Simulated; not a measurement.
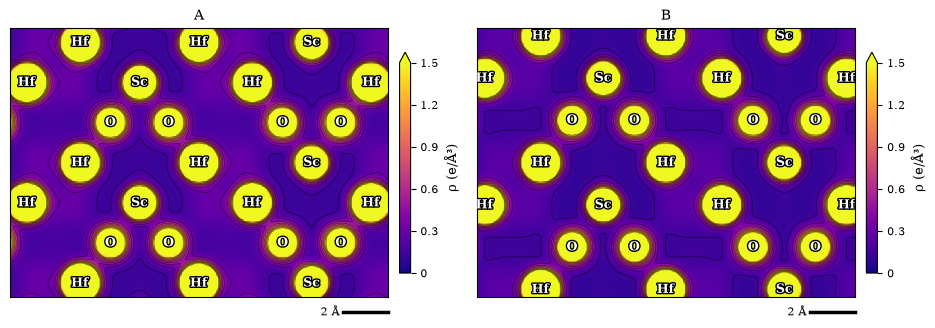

Hf₂ScO₂. The valence electron density of two cells that differ in size, on the (110) plane of each (indices in the axes of the calculation cell), at one length scale and on one colour scale; one has 12.6 and the other 14.7 Å³ an atom.

Space group P6₃/mmc; a generated structure, not necessarily the stable one.

Method: DFT PBE, scalar-relativistic, plane waves, PAW.

Which panel shows the smaller cell, and what does the compression change?

Panel A is the smaller cell, by 14 % in volume. From the larger cell to the smaller, the shortest Hf–Hf contact goes from 3.12 to 2.97 Å, and the density at its midpoint from 0.21 to 0.25 e/Å³; Hf–O goes from 2.34 to 2.24 Å, and the density at its midpoint from 0.38 to 0.5 e/Å³; Sc–O goes from 2.33 to 2.20 Å, and the density at its midpoint from 0.28 to 0.37 e/Å³; the pressure goes from −9 to 20 GPa.

Run times: of two timed runs behind this (PBE fixed-volume relaxation; inputs of 10 atoms), the shorter took 3.1 min of wall time and the longer 3.4 min, on one thread of AMD EPYC 7R43 (Zen 3). The hosts were shared with other jobs. The program was a development build.
